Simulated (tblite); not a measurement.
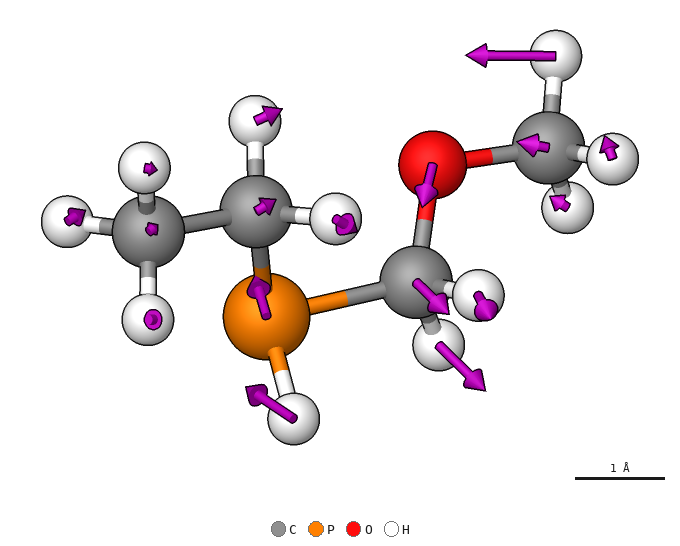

This is a relaxation of C₄H₁₁OP. The starting structure is drawn; purple arrows show the displacements, magnified 5 times. The two geometries are superimposed by the best rigid fit.

Style: ball-and-stick. Shown from a free direction.

Method: GFN2-xTB geometry optimisation, gas phase in tblite 0.8.0. 

### Describe the change and its energy.

The largest move after the best rigid fit is that of an H atom, 0.21 Å. By element the largest moves are H 0.21 Å, P 0.14 Å, C 0.13 Å, O 0.12 Å. Near-neighbour distances that change, for instance: C–O 1.433 → 1.403 Å, C–P 1.837 → 1.862 Å, C–H 1.080 → 1.102 Å, C–C 1.503 → 1.524 Å. Bond angles that change, for instance: P–C–O 115.5° → 104.7°, C–P–H 98.4° → 93.7°, P–C–H 108.4° → 112.3°. The energy falls by 4.21 kcal/mol in 48 geometry steps. The run took 0.39 s on 1 thread of Arm Neoverse N1 (shared host).
